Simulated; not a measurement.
# ZrO2 (2H monolayer type, one sheet): Wannier inputs, tried as typed

Aim: run 1 Wannier input for ZrO2 (2H monolayer type, one sheet) as typed, and read from each log whether it ends well.

Method: plane waves, PAW; settings as the input shows.

1 further run of the same task is left out (it didn't finish).

### 1 The structure to begin with

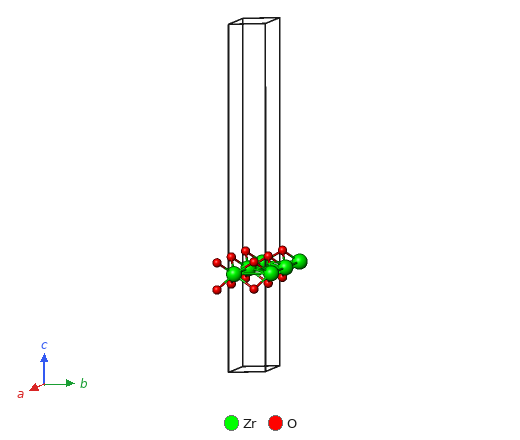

Start, viewed slightly off an axis; zirconium green, oxygen red. 3×2×1 cells are drawn.

As a file:

```xyz
3
Lattice="3.1309 0.0000 0.0000 -1.5654 2.7114 0.0000 0.0000 0.0000 29.6913" Properties=species:S:1:pos:R:3 pbc="T T T"
Zr    0.0000    1.8076    9.0000
O     1.5654    0.9038   10.1559
O     1.5654    0.9038    7.8441
```

The cell was relaxed beforehand with r2SCAN; those runs aren't shown. The cell holds one sheet and vacuum, and is periodic in the plane alone; ε, where given, is a mean over the whole height of the cell, so ε₂ and ε₁ − 1 scale inversely with that height and aren't the sheet's own values.

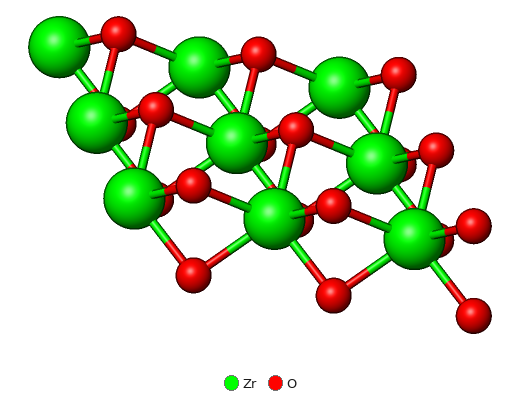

A patch of 3×3 cells of the sheet, seen at a slant, without the cell.

### 2 Run 1

Input file input.yaml:

```yaml
crystal:
  lattice:
    - [3.1308994168, 0.0, 0.0]
    - [-1.5654497084, 2.7114384316, 0.0]
    - [0.0, 0.0, 29.6912573608]
  atoms:
    - { symbol: Zr, position: [0.3333333333, 0.6666666667, 0.3031195308] }
    - { symbol: O, position: [0.6666666667, 0.3333333333, 0.3420492452] }
    - { symbol: O, position: [0.6666666667, 0.3333333333, 0.2641898164] }
  periodic: [true, true, false]
kpoints:
  mp_grid: { grid: [9, 9, 1] }
  band_path:
    path:
      - [0, 0, 0]
      - [0.5, 0, 0]
      - [0.3333333333333, 0.3333333333333, 0]
      - [0, 0, 0]
    npoints: 10
hamiltonian:
  xc: pbe
scf:
  occupations: { method: fixed }
  n_extra_bands: 6
output:
  forces: false
  stress: false
  eigenvalues: true
  wannier:
    kmesh: [6, 6, 1]
    projections: [{ species: Si, l: p }]
    minimise: true
    write_hr: true
    conv_tol: 1.0e-08
    max_iter: 1000
```

The run is started by

```console
$ dft run input.yaml --threads 4 --pin off --max-ram 5529MiB --backend cpu --events-out ev --progress --plain --runs-dir out
```

Output:

```text
Error: inconsistent input (output.wannier.projections[].species, crystal.atoms): output.wannier: Si is not a species of this cell
```

Run time: 0.05 s. Hardware: 4 threads of Arm Neoverse V2, shared host; peak memory 0.075 GiB.

What is wrong: The program refused the input. The projections name an element that isn't in the cell. Fix: name an element of the cell.

### 3 How the runs ended

| run | settings | ended | fault | time |
| --- | --- | --- | --- | --- |
| 1 | PBE, 0 functions, 6×6×1 | refused | the projections name an element that isn't in the cell | 0.05 s |

1 refused. No run passed without a fault or warning, so no result is quoted.
